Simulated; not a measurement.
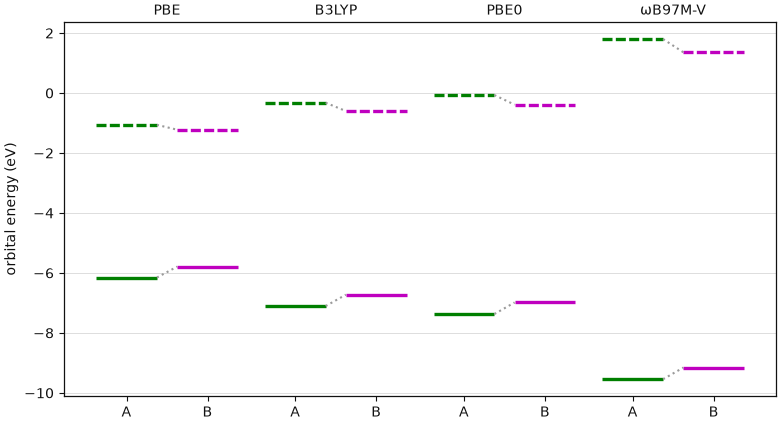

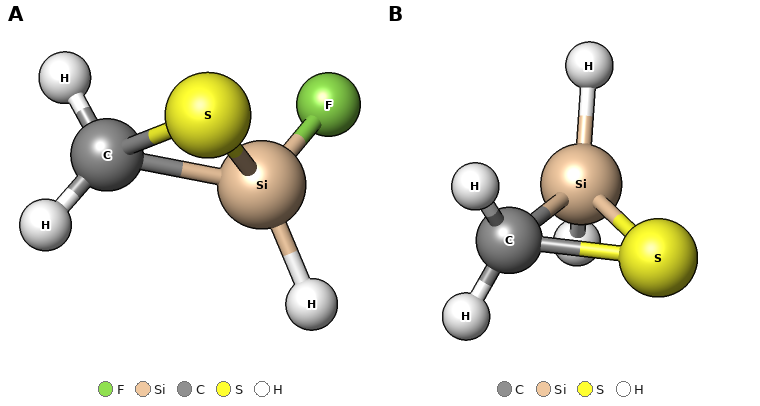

One change: A, CH₃FSSi (SMILES F[Si@@H]1CS1), becomes B, CH₄SSi (SMILES C1[SiH2]S1). F on Si is replaced by H. HOMO (solid) and LUMO (dashed) computed in def2-TZVPP at PBE0-D4/def2-TZVP geometries, both minima by their frequencies, gas phase. Empty levels above zero depend strongly on the basis.

Q: What does the change do to HOMO and LUMO?

A: PBE: the HOMO rises by 0.36 eV, the LUMO falls by 0.16 eV, and the separation goes from 5.09 to 4.57 eV. B3LYP: the HOMO rises by 0.38 eV, the LUMO falls by 0.28 eV, and the separation goes from 6.78 to 6.12 eV. PBE0: the HOMO rises by 0.39 eV, the LUMO falls by 0.32 eV, and the separation goes from 7.30 to 6.60 eV. ωB97M-V: the HOMO rises by 0.39 eV, the LUMO falls by 0.44 eV, and the separation goes from 11.34 to 10.51 eV.

Q: Do the functionals agree on the effect?

A: They agree on the direction for both levels; the HOMO shift lies between 0.36 and 0.39 eV and the LUMO shift between −0.44 and −0.16 eV, while the separations themselves differ by up to 6.3 eV between functionals.
